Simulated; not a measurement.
System: AlAs wire along [110], 6 atoms a period, H-terminated.

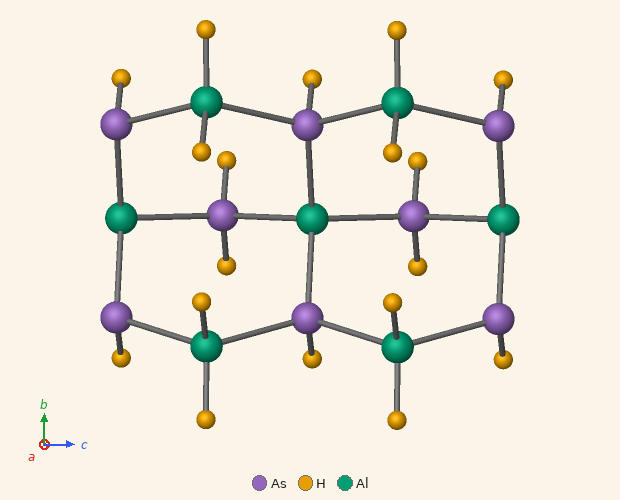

The structure (arsenic purple, hydrogen orange, aluminium teal). 1×1×2 cells are drawn. Some periodic images of atoms are drawn too.

The cell holds 14 atoms: 3 As, 8 H and 3 Al. Its edges and angles: a = 12.899 Å, b = 13.416 Å, c = 4.177 Å, α = 90.0°, β = 90.0°, γ = 90.0°. Vacuum lies along a and b. The structure's axis is c.

```xyz
14
Lattice="12.8990 0.0000 0.0000 0.0000 13.4160 0.0000 0.0000 0.0000 4.1771" Properties=species:S:1:pos:R:3
As    5.6379    4.6024    0.0000
H     6.8348    3.6593    0.0000
Al    6.8642    6.7078    0.0000
H     4.1613    2.4560    2.0886
H     3.0839    5.0728    2.0886
H     4.1613   10.9595    2.0886
H     3.0839    8.3427    2.0886
Al    4.3024    4.0446    2.0886
Al    4.3024    9.3709    2.0886
As    8.2795    6.7078    2.0886
H     9.2737    5.5616    2.0886
H     9.2737    7.8540    2.0886
As    5.6379    8.8131    0.0000
H     6.8348    9.7563    0.0000
```

Computed with an electronic-structure code: DFT PBE, plane waves, PAW; bands of a perfect wire. Settings: cutoff 420 eV, 1×1×20 k-mesh, Fermi-Dirac occupations, smearing width 0.05 eV, PAW set soft 2.

Question: Give the electronic bands at this level of theory.

The 62 valence electrons fill 31 bands exactly, which allows a gap. The path shows a direct gap of 2.68 eV (valence top at Γ, conduction bottom at Γ).

Electronic bands along the path, in eV, zero at the Fermi level:

```
point  band 28  band 29  band 30  band 31  band 32  band 33  band 34  band 35
    Γ    -2.18    -1.86    -1.41    -1.36     1.32     2.12     2.14     2.86
    Z    -2.29    -2.28    -2.26    -2.10     2.31     2.55     2.59     2.81
```

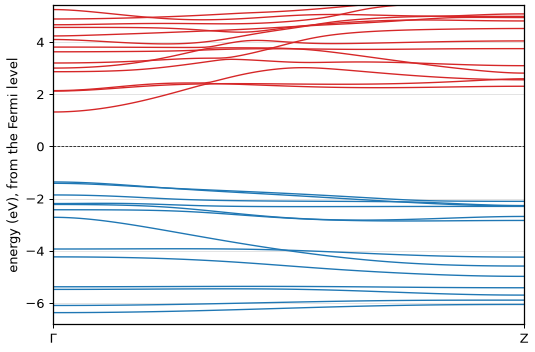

Electronic bands along the path; lines of filled and empty bands in two colours.

Run time: 51 s on 4 threads of Arm Neoverse V1, shared host (SCF, bands and DOS, PBE, Al3As3H8, 14 atoms, k-mesh 1×1×20, cutoff 420 eV).

[Logs are printed without paths, hosts, clocks, repeated set-up lines and the standing remarks that a program may print on its own settings, such as how far it seeks lower states.]

[Hosts, paths, dates, database ids (printed as entryN), source tags and the programs' standing remarks are cut or masked in the printed files.]
